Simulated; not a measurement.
Geometry relaxation, with input and output: Ca2B (part 1 of 2)

- system: Ca2B (R-3m, 3 atoms in the cell)
- method: DFT PBE, scalar-relativistic, plane waves, PAW, no spin polarisation

The structure was made by swapping elements on the sites of another compound; it need not be a known phase. It belongs to a series of runs on one base structure; here: anti-cadmium chloride type (R-3m, No. 166). Figures and captions count atoms from 1; the log counts them from 0 in places.

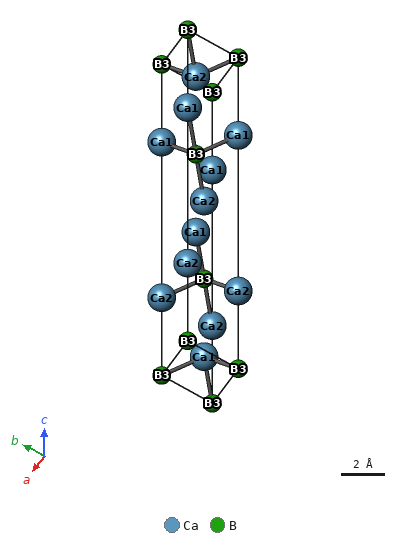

**Figure 1.** The structure as given in the input (ball-and-stick view of the cell 3 times as large as that of the calculation, set on its symmetry axes, seen at an oblique angle; atoms are numbered from 1 in the order of the input).

### Summary

| quantity | value |
| --- | --- |
| outcome | converged |
| space group (tolerance 0.01 Å) | R-3m (166) |
| electrons treated | 23 |
| free energy | −3788.2893 eV |
| Fermi energy | 5.192 eV |
| gap on the k-point mesh | none (metallic) |
| pressure | 0.08 GPa |
| final volume | 87.33 Å³ |
| largest force (length of the vector) at the end | 0.006 eV/Å |
| final cell | a = 6.527 Å, b = 6.527 Å, c = 6.527 Å, α = 36.33°, β = 36.33°, γ = 36.33° |
| hardware | 1 thread of Intel Xeon (Sapphire Rapids), 192 GiB of memory available, shared host |
| wall time | 16 s |
| peak memory | 0.4 GiB |

### Input
```yaml
crystal:
  lattice:
    - [1.839029567, 1.0617642156, 5.5543397398]
    - [-1.839029567, 1.0617642156, 5.5543397398]
    - [0.0, -2.1235284311, 5.5543397398]
  atoms:
    - { symbol: Ca, position: [0.75, 0.75, 0.75] }
    - { symbol: Ca, position: [0.25, 0.25, 0.25] }
    - { symbol: B, position: [0.0, 0.0, 0.0] }
basis:
  ecutwfc: 420
kpoints:
  mp_grid: { grid: [6, 6, 6] }
hamiltonian:
  xc: pbe
scf:
  occupations: { method: gaussian, width: 0.1 }
  lower_state_search: "off"
output:
  forces: true
  stress: true
  eigenvalues: true
relax:
  adjacent_minimum: "off"
  f_tol: 0.04
  max_steps: 70
  cell: { stress_tol: 0.4 }
```

Run as:
```bash
dft run input.yaml --threads 1 --pin off --max-ram 2560MiB --backend cpu --events-out ev --progress --plain --runs-dir out
```

### What the program printed
```
basis.fft_grid_basis auto: the FFT boxes are laid along the combinations [[1, 0, -1], [0, 1, -1], [0, 0, 1]] of the cell's own vectors, 3.678, 3.678 and 5.946 Å long. The dense box has 25×25×40 points. Along the cell's own vectors, as sized, it would have 40×40×40, 2.56 times as many. Of the 12 symmetry operations that the crystal satisfies within crystal.symmetry.tolerance (time reversal apart; of a slab, those that keep its plane) the dense box along the cell's own vectors carries 12, and the one as laid loses 8 of those. basis.fft_grid_basis: typed keeps the cell's own vectors: state it where this run's energies or levels are differenced outside the engine with another run's, or held beside a run that keeps those vectors.
Engine: dft, x86_64-unknown-linux-gnu
Pseudopotentials: kind: paw
Pseudopotential: Ca, paw, valence charge 10, recommended cutoff 420 eV (normal), Ca.paw
Pseudopotential: B, paw, valence charge 3, recommended cutoff 420 eV (normal), B.paw
Functional definition: PBE
  parameter kappa = 0.804
  parameter beta = 0.06672455060314922
  exchange = pbe_x(kappa = kappa, mu = beta*pi^2/3)
  correlation = pbe_c(beta = beta)
Crystal: 3 atoms, lattice volume = 65.073 Å³
Basis set: ecut = 420 eV, 1261 PW (Γ), FFT grids on a1−a3, a2−a3, a3, exchange–correlation on 50×50×80 points (8 copies of the dense FFT grid, shifted against one another)
Bands: 16, of which v1, the nominal top of the filled ones, is band 12 counted from 1 (11 counted from 0)
Symmetry: 12 space group operations
Space group: R-3m (ITA 166), of the structure as read, at distance tolerance 4.0e-5 Å
k-points: 32 of 216
Non-local potential: Ca, projectors of the file, l = 0: 3, l = 1: 2, l = 2: 2
Non-local potential: B, projectors of the file, l = 0: 2, l = 1: 2, l = 2: 1
PAW form: soft (Blöchl's): semilocal exchange-correlation on the pseudo side does not see the compensation charge
PAW one-centre angular grid: Ca, 110 points (default); XC on 64 Gauss nodes
PAW one-centre angular grid: B, 110 points (default); XC on 64 Gauss nodes
Initial density: superposition of atomic densities (neutral atoms: chi_scale 0, normalization atom), corrected by the library's trained network
Initial wavefunctions: pseudopotential atomic-orbital guess
Functional: x = pbe(κ = 0.804, μ = 0.2195149727645171), c = pbe(β = 0.06672455060314922)
SCF iter   1: F=—  HF=-3787.617543 eV  |F-HF|=—  |Δ(HF+E_count)|=         —  Δρ=4.08e-3  dr2=3.86e-2  ethr=1.77e-3  ⟨swp⟩=7.5  Hψ=3273  notcnv=0
preconditioner: auto → Kerker (q_TF=auto, 2.294 Å⁻¹)  [metal: Δε(μ)=0.023 eV  Ē_g=4.262 eV  σ=0.100 eV  W_gap=0.13  n_scr=16 (ndim 8)  ℏωp=12.2 eV  f_vac=0.000  D(μ)=2.46/eV (n_scr^D=22)]
SCF iter   2: F=—  HF=-3787.613058 eV  |F-HF|=—  |Δ(HF+E_count)|=   4.48e-3  Δρ=1.96e-3  dr2=5.58e-3  ethr=1.68e-4  ⟨swp⟩=1.0  Hψ=768  notcnv=0
SCF iter   3: F=—  HF=-3787.612733 eV  |F-HF|=—  |Δ(HF+E_count)|=   3.25e-4  Δρ=8.80e-4  dr2=7.32e-4  ethr=2.43e-5  ⟨swp⟩=1.0  Hψ=510  notcnv=0
SCF iter   4: F=—  HF=-3787.612758 eV  |F-HF|=—  |Δ(HF+E_count)|=   2.52e-5  Δρ=1.75e-4  dr2=3.29e-5  ethr=3.18e-6  ⟨swp⟩=1.4  Hψ=556  notcnv=0
SCF iter   5: F=—  HF=-3787.612768 eV  |F-HF|=—  |Δ(HF+E_count)|=   9.69e-6  Δρ=5.18e-5  dr2=2.14e-6  ethr=1.43e-7  ⟨swp⟩=1.1  Hψ=512  notcnv=0
SCF iter   6: F=-3787.612768 eV  HF=-3787.612768 eV  |F-HF|=8.68e-9  |Δ(HF+E_count)|=   5.54e-8  Δρ=9.39e-6  dr2=8.29e-8  ethr=4.35e-10  ⟨swp⟩=3.4  Hψ=2094  notcnv=0
SCF 1 converged in 6 iterations: F = -3787.612768 eV  dr2 = 8.29e-8
  greatest PAW one-centre occupation: 0.996 electrons in one spin orbital (limit 2), on the Ca atom at site 1 (counted from 0), in its partial waves of l = 0
relax step   1: F+E_penalty+E_count = -3787.61276787 eV  Δ(F+E_penalty+E_count) = +0.000e0 eV  max|allowed force component| = 1.774e-1 eV/Å  Δτ_max = 0.0000 Å  P = +12.349 GPa  Ω = 65.073 Å³  (6 SCF iters, dr2 threshold 1.00e-7 eV, accepted)
Crystal: 3 atoms, lattice volume = 74.852 Å³
Basis set: ecut = 420 eV, 1477 PW (Γ), FFT grids on a1−a3, a2−a3, a3, exchange–correlation on 50×50×80 points (8 copies of the dense FFT grid, shifted against one another)
Initial density: handed on by an earlier stage of this run
Initial wavefunctions: those handed on with the density
iter 1 solved again at ethr=1.36e-3 eV; its pass at ethr=3.10e-3 eV (dr2=3.12e-1 eV) is discarded
SCF iter   1: F=—  HF=-3788.146290 eV  |F-HF|=—  |Δ(HF+E_count)|=         —  Δρ=1.12e-2  dr2=3.13e-1  ethr=1.36e-3  ⟨swp⟩=1.0  Hψ=3943  notcnv=0
preconditioner: auto → Kerker (q_TF=auto, 2.241 Å⁻¹)  [metal: Δε(μ)=0.015 eV  Ē_g=3.997 eV  σ=0.100 eV  W_gap=0.08  n_scr=16 (ndim 8)  ℏωp=11.4 eV  f_vac=0.000  D(μ)=2.72/eV (n_scr^D=22)]
SCF iter   2: F=—  HF=-3788.106055 eV  |F-HF|=—  |Δ(HF+E_count)|=   4.02e-2  Δρ=3.95e-3  dr2=3.27e-2  ethr=1.36e-3  ⟨swp⟩=2.0  Hψ=592  notcnv=0
SCF iter   3: F=—  HF=-3788.103424 eV  |F-HF|=—  |Δ(HF+E_count)|=   2.63e-3  Δρ=1.46e-3  dr2=2.94e-3  ethr=1.42e-4  ⟨swp⟩=1.3  Hψ=530  notcnv=0
SCF iter   4: F=—  HF=-3788.103388 eV  |F-HF|=—  |Δ(HF+E_count)|=   3.59e-5  Δρ=2.77e-4  dr2=2.20e-4  ethr=1.28e-5  ⟨swp⟩=2.3  Hψ=732  notcnv=0
SCF iter   5: F=—  HF=-3788.103372 eV  |F-HF|=—  |Δ(HF+E_count)|=   1.54e-5  Δρ=9.58e-5  dr2=1.36e-5  ethr=9.58e-7  ⟨swp⟩=1.7  Hψ=564  notcnv=0
SCF iter   6: F=—  HF=-3788.103372 eV  |F-HF|=—  |Δ(HF+E_count)|=   5.48e-7  Δρ=2.05e-5  dr2=4.93e-7  ethr=5.89e-8  ⟨swp⟩=2.0  Hψ=620  notcnv=0
SCF iter   7: F=-3788.103372 eV  HF=-3788.103372 eV  |F-HF|=2.43e-8  |Δ(HF+E_count)|=   1.46e-7  Δρ=7.17e-6  dr2=6.67e-8  ethr=1.30e-9  ⟨swp⟩=5.3  Hψ=2397  notcnv=0
SCF 2 converged in 7 iterations: F = -3788.103372 eV  dr2 = 6.67e-8
relax step   2: F+E_penalty+E_count = -3788.10337195 eV  Δ(F+E_penalty+E_count) = -4.906e-1 eV  max|allowed force component| = 2.318e-1 eV/Å  Δτ_max = 0.0277 Å  P = +4.381 GPa  Ω = 74.852 Å³  energy of the carried Pulay correction = -1.852e-3 eV  (7 SCF iters, dr2 threshold 3.00e-7 eV, accepted)
Crystal: 3 atoms, lattice volume = 84.855 Å³
Basis set: ecut = 420 eV, 1677 PW (Γ), FFT grids on a1−a3, a2−a3, a3, exchange–correlation on 50×50×80 points (8 copies of the dense FFT grid, shifted against one another)
iter 1 solved again at ethr=2.28e-3 eV; its pass at ethr=3.10e-3 eV (dr2=5.25e-1 eV) is discarded
SCF iter   1: F=—  HF=-3788.308157 eV  |F-HF|=—  |Δ(HF+E_count)|=         —  Δρ=1.28e-2  dr2=5.29e-1  ethr=2.28e-3  ⟨swp⟩=1.0  Hψ=4483  notcnv=0
preconditioner: auto → none  [insulator: Δε(μ)=0.115 eV  Ē_g=4.235 eV  σ=0.100 eV  W_gap=0.55  n_scr=16 (ndim 8)  ℏωp=10.7 eV  f_vac=0.000  D(μ)=3.21/eV (n_scr^D=28)  ε∞_Penn≈7.3]
SCF iter   2: F=—  HF=-3788.393448 eV  |F-HF|=—  |Δ(HF+E_count)|=   8.53e-2  Δρ=1.78e-2  dr2=1.26e0  ethr=2.28e-3  ⟨swp⟩=2.9  Hψ=987  notcnv=0  defer=1  recentre
SCF iter   3: F=—  HF=-3788.216643 eV  |F-HF|=—  |Δ(HF+E_count)|=   1.77e-1  Δρ=5.20e-3  dr2=3.11e-2  ethr=2.28e-3  ⟨swp⟩=2.1  Hψ=963  notcnv=2
SCF iter   4: F=—  HF=-3788.216702 eV  |F-HF|=—  |Δ(HF+E_count)|=   5.97e-5  Δρ=1.27e-3  dr2=5.73e-3  ethr=1.35e-4  ⟨swp⟩=2.0  Hψ=710  notcnv=0
SCF iter   5: F=—  HF=-3788.216149 eV  |F-HF|=—  |Δ(HF+E_count)|=   5.54e-4  Δρ=4.08e-4  dr2=4.93e-4  ethr=2.49e-5  ⟨swp⟩=1.0  Hψ=512  notcnv=0
SCF iter   6: F=—  HF=-3788.216117 eV  |F-HF|=—  |Δ(HF+E_count)|=   3.20e-5  Δρ=9.33e-5  dr2=3.11e-5  ethr=2.14e-6  ⟨swp⟩=1.5  Hψ=530  notcnv=0
SCF iter   7: F=—  HF=-3788.216133 eV  |F-HF|=—  |Δ(HF+E_count)|=   1.60e-5  Δρ=9.14e-6  dr2=4.13e-7  ethr=1.35e-7  ⟨swp⟩=2.1  Hψ=621  notcnv=0
SCF iter   8: F=-3788.216133 eV  HF=-3788.216133 eV  |F-HF|=2.30e-8  |Δ(HF+E_count)|=   1.65e-8  Δρ=3.38e-6  dr2=3.98e-8  ethr=1.30e-9  ⟨swp⟩=5.5  Hψ=2428  notcnv=0
SCF 3 converged in 8 iterations: F = -3788.216133 eV  dr2 = 3.98e-8
relax step   3: F+E_penalty+E_count = -3788.21613279 eV  Δ(F+E_penalty+E_count) = -1.128e-1 eV  max|allowed force component| = 6.151e-1 eV/Å  Δτ_max = 0.1915 Å  P = +2.371 GPa  Ω = 84.855 Å³  energy of the carried Pulay correction = -3.498e-3 eV  (8 SCF iters, dr2 threshold 3.00e-7 eV, accepted)
Crystal: 3 atoms, lattice volume = 86.711 Å³
Basis set: ecut = 420 eV, 1689 PW (Γ), FFT grids on a1−a3, a2−a3, a3, exchange–correlation on 50×50×80 points (8 copies of the dense FFT grid, shifted against one another)
iter 1 solved again at ethr=1.69e-3 eV; its pass at ethr=3.10e-3 eV (dr2=3.88e-1 eV) is discarded
SCF iter   1: F=—  HF=-3788.332529 eV  |F-HF|=—  |Δ(HF+E_count)|=         —  Δρ=9.41e-3  dr2=3.90e-1  ethr=1.69e-3  ⟨swp⟩=1.0  Hψ=3997  notcnv=0
preconditioner: auto → Kerker (q_TF=auto, 2.187 Å⁻¹)  [metal: Δε(μ)=0.016 eV  Ē_g=3.919 eV  σ=0.100 eV  W_gap=0.09  n_scr=16 (ndim 8)  ℏωp=10.6 eV  f_vac=0.000  D(μ)=3.02/eV (n_scr^D=28)]
SCF iter   2: F=—  HF=-3788.283604 eV  |F-HF|=—  |Δ(HF+E_count)|=   4.89e-2  Δρ=2.80e-3  dr2=3.68e-2  ethr=1.69e-3  ⟨swp⟩=1.5  Hψ=540  notcnv=0
SCF iter   3: F=—  HF=-3788.277581 eV  |F-HF|=—  |Δ(HF+E_count)|=   6.02e-3  Δρ=1.05e-3  dr2=4.54e-3  ethr=1.60e-4  ⟨swp⟩=1.0  Hψ=520  notcnv=0
SCF iter   4: F=—  HF=-3788.276533 eV  |F-HF|=—  |Δ(HF+E_count)|=   1.05e-3  Δρ=2.62e-4  dr2=1.24e-4  ethr=1.98e-5  ⟨swp⟩=1.9  Hψ=677  notcnv=0
SCF iter   5: F=—  HF=-3788.276477 eV  |F-HF|=—  |Δ(HF+E_count)|=   5.58e-5  Δρ=7.65e-5  dr2=7.46e-6  ethr=5.38e-7  ⟨swp⟩=2.1  Hψ=660  notcnv=0
SCF iter   6: F=—  HF=-3788.276477 eV  |F-HF|=—  |Δ(HF+E_count)|=   2.76e-7  Δρ=2.88e-5  dr2=7.53e-7  ethr=3.24e-8  ⟨swp⟩=2.2  Hψ=744  notcnv=0
SCF iter   7: F=-3788.276477 eV  HF=-3788.276477 eV  |F-HF|=1.07e-8  |Δ(HF+E_count)|=   3.40e-8  Δρ=7.15e-6  dr2=6.28e-8  ethr=1.30e-9  ⟨swp⟩=5.9  Hψ=2411  notcnv=0
SCF 4 converged in 7 iterations: F = -3788.276477 eV  dr2 = 6.28e-8
relax step   4: F+E_penalty+E_count = -3788.27647686 eV  Δ(F+E_penalty+E_count) = -6.034e-2 eV  max|allowed force component| = 3.468e-2 eV/Å  Δτ_max = 0.0676 Å  P = +0.164 GPa  Ω = 86.711 Å³  energy of the carried Pulay correction = -3.780e-3 eV  (7 SCF iters, dr2 threshold 3.00e-7 eV, accepted)
Basis set: ecut = 420 eV, 1689 PW (Γ), FFT grids on a1−a3, a2−a3, a3, exchange–correlation on 60×60×90 points (8 copies of the dense FFT grid, shifted against one another)
Initial wavefunctions: pseudopotential atomic-orbital guess (no wavefunctions were taken with the density)
iter 1 solved again at ethr=3.00e-7 eV; its pass at ethr=3.10e-3 eV (dr2=6.91e-5 eV) is discarded
SCF iter   1: F=—  HF=-3788.288287 eV  |F-HF|=—  |Δ(HF+E_count)|=         —  Δρ=3.26e-4  dr2=3.47e-5  ethr=3.00e-7  ⟨swp⟩=2.9  Hψ=4575  notcnv=0
preconditioner: auto → Kerker (q_TF=auto, 2.187 Å⁻¹)  [metal: Δε(μ)=0.003 eV  Ē_g=4.004 eV  σ=0.100 eV  W_gap=0.01  n_scr=16 (ndim 8)  ℏωp=10.6 eV  f_vac=0.000  D(μ)=3.02/eV (n_scr^D=28)]
SCF iter   2: F=—  HF=-3788.288379 eV  |F-HF|=—  |Δ(HF+E_count)|=   9.17e-5  Δρ=1.72e-4  dr2=2.96e-6  ethr=1.51e-7  ⟨swp⟩=2.0  Hψ=621  notcnv=0
SCF iter   3: F=—  HF=-3788.288412 eV  |F-HF|=—  |Δ(HF+E_count)|=   3.29e-5  Δρ=5.58e-5  dr2=3.88e-7  ethr=1.29e-8  ⟨swp⟩=2.0  Hψ=630  notcnv=0
SCF iter   4: F=—  HF=-3788.288417 eV  |F-HF|=—  |Δ(HF+E_count)|=   4.72e-6  Δρ=2.51e-6  dr2=7.60e-9  ethr=1.69e-9  ⟨swp⟩=2.0  Hψ=638  notcnv=0
SCF iter   5: F=—  HF=-3788.288417 eV  |F-HF|=—  |Δ(HF+E_count)|=  5.36e-10  Δρ=8.57e-7  dr2=1.96e-9  ethr=8.35e-12  ⟨swp⟩=4.9  Hψ=1931  notcnv=0
SCF iter   6: F=-3788.288417 eV  HF=-3788.288417 eV  |F-HF|=9.09e-13  |Δ(HF+E_count)|=  8.14e-11  Δρ=2.17e-7  dr2=6.02e-11  ethr=8.35e-12  ⟨swp⟩=3.9  Hψ=1454  notcnv=0
SCF 5 converged in 6 iterations: F = -3788.288417 eV  dr2 = 6.02e-11
relax step   5: F+E_penalty+E_count = -3788.28841667 eV  Δ(F+E_penalty+E_count) = -1.194e-2 eV  max|allowed force component| = 3.295e-2 eV/Å  Δτ_max = 0.0000 Å  P = +0.316 GPa  Ω = 86.711 Å³  stress off target by 4.22e-1 GPa  SCF on the basis re-selected at this cell (its energy is not comparable with the rows above)  (6 SCF iters)
basis re-selected at this cell: Δ(F+E_penalty+E_count) = -1.194e-2 eV, ΔP = +0.152 GPa vs the last step (what re-selecting the basis moved, of the pressure what is left beyond the Pulay correction that the steps carried, after the strain that the cell walked since its last selection, with what the two solves' SCF thresholds leave and, on support functions, any second-order correction that the steps lacked; it is no measure of the basis error at this ecutwfc). The dense FFT grid was sized anew with the basis: this SCF ran on 30×30×45 points, the steps before it on 25×25×40, so part of this shift can come from that change (see relax.cell in the input reference). This SCF's stress stands 4.22e-1 GPa from its target on what of the cell is left free (relax.cell.stress_tol is 4.00e-1 GPa) and its largest allowed force component is 3.30e-2 eV/Å (relax.f_tol is 4.00e-2 eV/Å): not within both, so this SCF does not close the relaxation
```
